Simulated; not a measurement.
# Run report: C5H9Cl, geometry relaxation (part 2 of 2)

The same run, continued: C5H9Cl; RKS B3LYP/STO-3G. It belongs to a series of runs on one base structure; here: end point A relaxed.

Geometry of the input (Å):
```
C  -1.8076  0.2993  1.3180
C  -1.3742  0.2171  0.0623
C  -0.4181  -0.8319  -0.3813
Cl -1.1017  -1.8280  -1.6271
C  0.9146  -0.2535  -0.9524
C  1.7176  0.5416  0.1019
H  -2.5431  1.1289  1.5504
H  -1.5253  -0.3117  2.0999
H  -1.7002  0.9369  -0.6587
H  -0.1486  -1.5094  0.4849
H  0.6880  0.4171  -1.7615
H  1.5619  -1.0500  -1.3031
H  1.9005  -0.0781  0.9518
H  2.6379  0.8762  -0.3142
H  1.1764  1.3948  0.4586
```

## Trajectory as extended XYZ, continued
```
15
Properties=species:S:1:pos:R:3:forces:R:3 step=5 energy=-17653.63380
C    -1.8596    0.3523    1.3226   -0.0384  -0.3164   0.1229
C    -1.3788    0.2410    0.0787    0.0361   0.0795  -0.1453
C    -0.3765   -0.8342   -0.3554    0.0583   0.1631   0.0397
Cl   -1.1841   -1.9215   -1.6493   -0.0332  -0.0286  -0.0178
C     0.9437   -0.2396   -0.9590   -0.0822  -0.0499  -0.0085
C     1.7457    0.5470    0.1181    0.0656   0.0197   0.0071
H    -2.5875    1.1290    1.5868    0.0562   0.0524   0.0520
H    -1.5763   -0.3531    2.1247   -0.0664   0.2147  -0.2143
H    -1.6769    0.9499   -0.7132    0.0123  -0.1022   0.1225
H    -0.1445   -1.5092    0.4910    0.0086  -0.0264   0.0068
H     0.6826    0.4283   -1.7986    0.0120  -0.0231   0.0103
H     1.5514   -1.0690   -1.3625   -0.0039   0.0302   0.0431
H     1.9912   -0.1012    0.9748   -0.0068   0.0271  -0.0427
H     2.6865    0.9244   -0.3136   -0.0367  -0.0160   0.0116
H     1.1613    1.4052    0.4845    0.0185  -0.0241   0.0126
15
Properties=species:S:1:pos:R:3:forces:R:3 step=6 energy=-17653.63631
C    -1.8677    0.3422    1.3218    0.0610  -0.1838  -0.1069
C    -1.3804    0.2477    0.0767   -0.0580   0.0161   0.0924
C    -0.3810   -0.8272   -0.3596   -0.0020   0.0856   0.0010
Cl   -1.1925   -1.9244   -1.6468   -0.0064   0.0403  -0.0440
C     0.9443   -0.2432   -0.9536    0.0019   0.0254  -0.0633
C     1.7497    0.5539    0.1162   -0.0045  -0.0079   0.0042
H    -2.5848    1.1231    1.5998    0.0066   0.0534   0.0357
H    -1.5812   -0.3673    2.1129   -0.0389   0.0898  -0.0841
H    -1.6800    0.9638   -0.7046    0.0220  -0.0469   0.0357
H    -0.1539   -1.5115    0.4769    0.0216  -0.0232   0.1478
H     0.6975    0.4177   -1.8031    0.0036  -0.0404   0.0018
H     1.5521   -1.0807   -1.3381    0.0063   0.0243   0.0019
H     1.9987   -0.0871    0.9770   -0.0043   0.0199  -0.0321
H     2.6879    0.9253   -0.3250   -0.0222  -0.0129   0.0142
H     1.1694    1.4169    0.4789    0.0133  -0.0397  -0.0044
15
Properties=species:S:1:pos:R:3:forces:R:3 step=7 energy=-17653.63885
C    -1.8807    0.3343    1.3172    0.0356   0.0257  -0.0057
C    -1.3839    0.2441    0.0778    0.0139   0.0199   0.0109
C    -0.3772   -0.8249   -0.3509   -0.0250   0.0006  -0.0370
Cl   -1.1865   -1.9166   -1.6454   -0.0062  -0.0170  -0.0085
C     0.9438   -0.2408   -0.9551   -0.0017   0.0200   0.0315
C     1.7537    0.5518    0.1131   -0.0062   0.0008  -0.0141
H    -2.5815    1.1300    1.5994   -0.0209  -0.0330  -0.0030
H    -1.5952   -0.3705    2.1089   -0.0180   0.0031  -0.0049
H    -1.6780    0.9581   -0.7055    0.0119   0.0048   0.0117
H    -0.1490   -1.5028    0.4939    0.0110  -0.0128   0.0286
H     0.6906    0.4185   -1.8026   -0.0035  -0.0046  -0.0123
H     1.5516   -1.0756   -1.3439   -0.0043  -0.0099  -0.0005
H     2.0051   -0.0922    0.9694    0.0083  -0.0096   0.0000
H     2.6900    0.9241   -0.3290    0.0109   0.0080  -0.0024
H     1.1752    1.4119    0.4822   -0.0058   0.0040   0.0056
15
Properties=species:S:1:pos:R:3:forces:R:3 step=8 energy=-17653.63955
C    -1.8833    0.3338    1.3174   -0.0113   0.0118  -0.0135
C    -1.3808    0.2479    0.0802    0.0049   0.0048   0.0081
C    -0.3770   -0.8236   -0.3487   -0.0079   0.0045  -0.0219
Cl   -1.1878   -1.9159   -1.6429   -0.0019  -0.0010   0.0096
C     0.9440   -0.2416   -0.9542    0.0082   0.0065   0.0082
C     1.7568    0.5529    0.1103   -0.0100  -0.0020  -0.0065
H    -2.5913    1.1237    1.5979    0.0014  -0.0130  -0.0003
H    -1.6059   -0.3765    2.1065   -0.0038  -0.0069   0.0087
H    -1.6702    0.9658   -0.7011    0.0086   0.0077   0.0011
H    -0.1493   -1.5010    0.4971    0.0057  -0.0076   0.0138
H     0.6902    0.4147   -1.8040   -0.0001  -0.0010  -0.0063
H     1.5505   -1.0783   -1.3413   -0.0012  -0.0066  -0.0022
H     2.0130   -0.0913    0.9652    0.0061  -0.0050   0.0011
H     2.6909    0.9269   -0.3352    0.0039   0.0060  -0.0040
H     1.1781    1.4117    0.4823   -0.0026   0.0017   0.0040
15
Properties=species:S:1:pos:R:3:forces:R:3 step=9 energy=-17653.64021
C    -1.8930    0.3293    1.3169   -0.0409   0.0058  -0.0264
C    -1.3762    0.2542    0.0848    0.0024  -0.0003   0.0235
C    -0.3759   -0.8206   -0.3438    0.0050  -0.0028  -0.0005
Cl   -1.1906   -1.9140   -1.6353   -0.0030   0.0047   0.0137
C     0.9454   -0.2438   -0.9532    0.0091  -0.0001  -0.0122
C     1.7624    0.5553    0.1045   -0.0049  -0.0055   0.0006
H    -2.6050    1.1159    1.5967    0.0154   0.0042  -0.0025
H    -1.6314   -0.3916    2.1010    0.0100  -0.0198   0.0175
H    -1.6520    0.9827   -0.6912    0.0034   0.0068  -0.0101
H    -0.1494   -1.4975    0.5034    0.0024   0.0047  -0.0041
H     0.6911    0.4069   -1.8074    0.0020   0.0022   0.0034
H     1.5496   -1.0840   -1.3365    0.0006  -0.0029  -0.0016
H     2.0290   -0.0883    0.9568    0.0021   0.0021   0.0009
H     2.6912    0.9336   -0.3488   -0.0043   0.0043  -0.0008
H     1.1827    1.4114    0.4818    0.0007  -0.0035  -0.0013
15
Properties=species:S:1:pos:R:3:forces:R:3 step=10 energy=-17653.61442 accepted=F
C    -1.9071    0.3290    1.3166   -0.1380   0.0598   0.4651
C    -1.3863    0.2570    0.0952    0.4913  -0.2351  -0.7558
C    -0.3801   -0.8212   -0.3427    0.3792   0.2125  -0.0087
Cl   -1.1977   -1.9198   -1.6312    0.0792   0.1079   0.0797
C     0.9691   -0.2346   -0.9539   -1.1945  -0.6006  -0.1495
C     1.7641    0.5512    0.0985    0.3499   0.3091   0.3814
H    -2.6112    1.1211    1.6003   -0.0110  -0.0234   0.0062
H    -1.6356   -0.3915    2.0974   -0.0497  -0.0219   0.0541
H    -1.6439    0.9775   -0.6922   -0.1029   0.1098   0.0163
H    -0.1507   -1.4948    0.5068    0.0035  -0.0237  -0.0229
H     0.6890    0.4068   -1.8051    0.1175   0.0933  -0.0569
H     1.5590   -1.0811   -1.3436    0.0497   0.0013   0.0078
H     2.0347   -0.0928    0.9497    0.0060  -0.0024  -0.0172
H     2.6913    0.9389   -0.3493    0.0389   0.0216   0.0190
H     1.1836    1.4036    0.4830   -0.0191  -0.0081  -0.0187
15
Properties=species:S:1:pos:R:3:forces:R:3 step=11 energy=-17653.64053
C    -1.8984    0.3266    1.3158   -0.0137   0.0032  -0.0059
C    -1.3739    0.2564    0.0867    0.0000  -0.0039   0.0105
C    -0.3749   -0.8198   -0.3419    0.0064   0.0008   0.0003
Cl   -1.1926   -1.9141   -1.6306   -0.0021   0.0032   0.0090
C     0.9464   -0.2447   -0.9536   -0.0066  -0.0075  -0.0110
C     1.7637    0.5557    0.1024    0.0043  -0.0011   0.0040
H    -2.6073    1.1154    1.5962    0.0037   0.0028  -0.0036
H    -1.6417   -0.3981    2.0988    0.0010  -0.0099   0.0015
H    -1.6435    0.9890   -0.6879    0.0044   0.0031  -0.0023
H    -0.1480   -1.4960    0.5057    0.0022   0.0049  -0.0030
H     0.6913    0.4050   -1.8084    0.0028   0.0018   0.0033
H     1.5496   -1.0859   -1.3363    0.0011   0.0006  -0.0002
H     2.0347   -0.0875    0.9537    0.0005   0.0030  -0.0018
H     2.6902    0.9374   -0.3530   -0.0044   0.0023   0.0006
H     1.1826    1.4099    0.4818    0.0002  -0.0034  -0.0015
15
Properties=species:S:1:pos:R:3:forces:R:3 step=12 energy=-17653.64097
C    -1.9190    0.3169    1.3131    0.0099  -0.0246  -0.0014
C    -1.3644    0.2660    0.0956   -0.0109   0.0130   0.0207
C    -0.3705   -0.8152   -0.3318    0.0029  -0.0060   0.0016
Cl   -1.2000   -1.9130   -1.6106   -0.0001  -0.0049  -0.0001
C     0.9492   -0.2484   -0.9543   -0.0170  -0.0116  -0.0037
C     1.7722    0.5584    0.0921    0.0194   0.0035   0.0081
H    -2.6237    1.1095    1.5932   -0.0052   0.0037  -0.0060
H    -1.6935   -0.4296    2.0870    0.0037   0.0282  -0.0357
H    -1.6066    1.0175   -0.6711    0.0086  -0.0158   0.0265
H    -0.1426   -1.4884    0.5183    0.0004   0.0067  -0.0126
H     0.6911    0.3954   -1.8127    0.0011   0.0023   0.0058
H     1.5490   -1.0936   -1.3338   -0.0009   0.0043   0.0019
H     2.0611   -0.0831    0.9391   -0.0050   0.0076  -0.0083
H     2.6886    0.9509   -0.3748   -0.0092  -0.0041   0.0056
H     1.1870    1.4060    0.4803    0.0023  -0.0021  -0.0023
15
Properties=species:S:1:pos:R:3:forces:R:3 step=13 energy=-17653.64104
C    -1.9195    0.3165    1.3125    0.0107  -0.0058   0.0134
C    -1.3644    0.2657    0.0957   -0.0056   0.0049   0.0025
C    -0.3707   -0.8156   -0.3320    0.0079   0.0012   0.0062
Cl   -1.2000   -1.9142   -1.6104   -0.0006   0.0000   0.0007
C     0.9484   -0.2481   -0.9543   -0.0022  -0.0053  -0.0062
C     1.7722    0.5580    0.0925    0.0072   0.0000   0.0047
H    -2.6260    1.1081    1.5913    0.0008   0.0037  -0.0022
H    -1.6896   -0.4265    2.0878   -0.0090   0.0084  -0.0249
H    -1.6058    1.0177   -0.6703   -0.0016  -0.0149   0.0115
H    -0.1421   -1.4888    0.5176   -0.0004   0.0045  -0.0059
H     0.6902    0.3971   -1.8117    0.0001   0.0002   0.0032
H     1.5483   -1.0926   -1.3349   -0.0003   0.0032   0.0003
H     2.0598   -0.0836    0.9396   -0.0028   0.0043  -0.0046
H     2.6893    0.9493   -0.3741   -0.0058  -0.0034   0.0024
H     1.1879    1.4063    0.4801    0.0016  -0.0011  -0.0012
15
Properties=species:S:1:pos:R:3:forces:R:3 step=14 energy=-17653.64108
C    -1.9189    0.3172    1.3127   -0.0089  -0.0019   0.0136
C    -1.3645    0.2652    0.0960    0.0040  -0.0042  -0.0143
C    -0.3704   -0.8157   -0.3319    0.0028   0.0018   0.0033
Cl   -1.1996   -1.9154   -1.6093   -0.0003   0.0014  -0.0004
C     0.9481   -0.2473   -0.9545   -0.0010  -0.0008  -0.0036
C     1.7725    0.5578    0.0926    0.0003   0.0000   0.0019
H    -2.6254    1.1091    1.5909    0.0016   0.0002  -0.0003
H    -1.6907   -0.4268    2.0866    0.0003   0.0016  -0.0010
H    -1.6075    1.0156   -0.6705    0.0020   0.0006   0.0010
H    -0.1409   -1.4886    0.5175   -0.0001   0.0016   0.0015
H     0.6892    0.3990   -1.8107    0.0001  -0.0006   0.0003
H     1.5479   -1.0912   -1.3365    0.0002   0.0013  -0.0005
H     2.0582   -0.0839    0.9402   -0.0005   0.0005  -0.0007
H     2.6904    0.9472   -0.3733   -0.0007  -0.0012  -0.0001
H     1.1894    1.4072    0.4795    0.0004  -0.0003  -0.0006
```

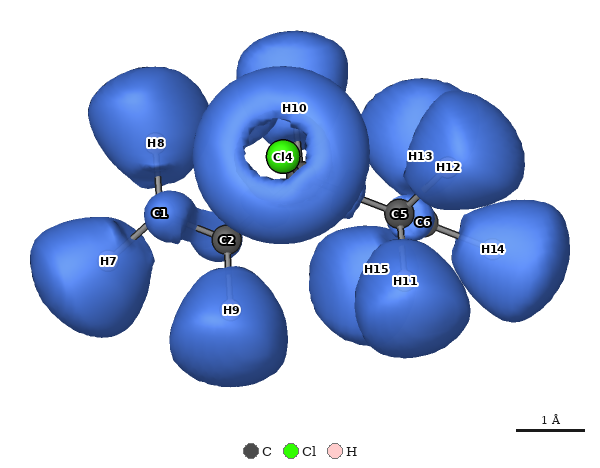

**Figure 1.** Isosurface of the electron localisation function at 0.85 (blue), seen from the side. Only the valence region is drawn (cores and ρ < 0.01 e/Å³ removed). Along the contacts the grid gives the following. C–C (1.34 Å): the ELF peaks at about 0.90 between the atoms (a multiple bond by its length, whose ELF region spreads away from the axis). C–Cl (1.88 Å): the ELF peaks at about 0.80 between the atoms, which marks a covalent bond.

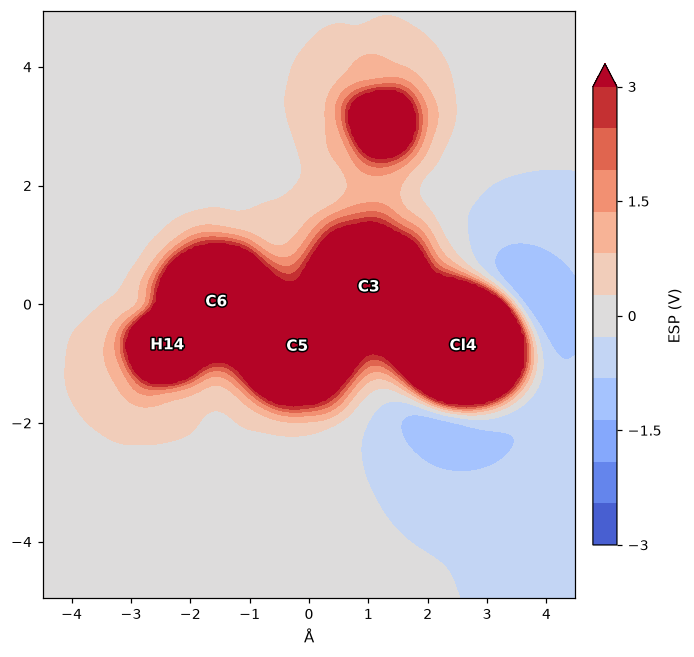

**Figure 2.** Electrostatic potential on the plane of atoms C3, C5 and C6.

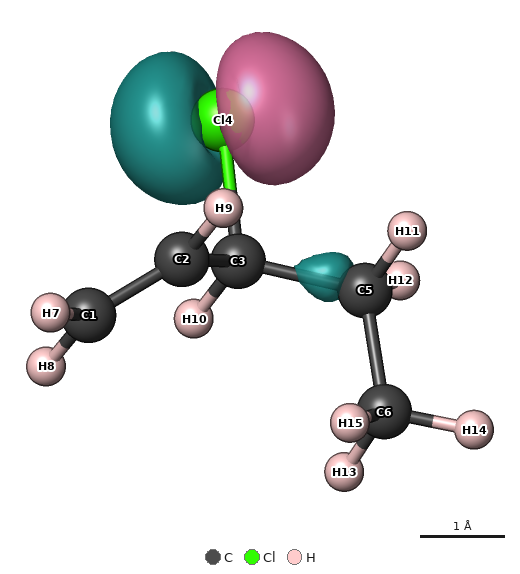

**Figure 3.** One frontier orbital at ±0.2 Å⁻³ᐟ² (teal and pink are the two phases), seen at a tilt. The HOMO−1, at −5.91 eV.

## Key numbers

```tsv
quantity	value
outcome	converged
total energy	−17653.6413 eV
mean-field energy	−17653.6413 eV
largest force (length of the vector) at the end	0.016 eV/Å
wall time	28 s
peak memory	0.13 GiB
```

Hardware: one thread of Intel Xeon 6975P-C (Granite Rapids). The host was shared with other jobs. The program was a development build.
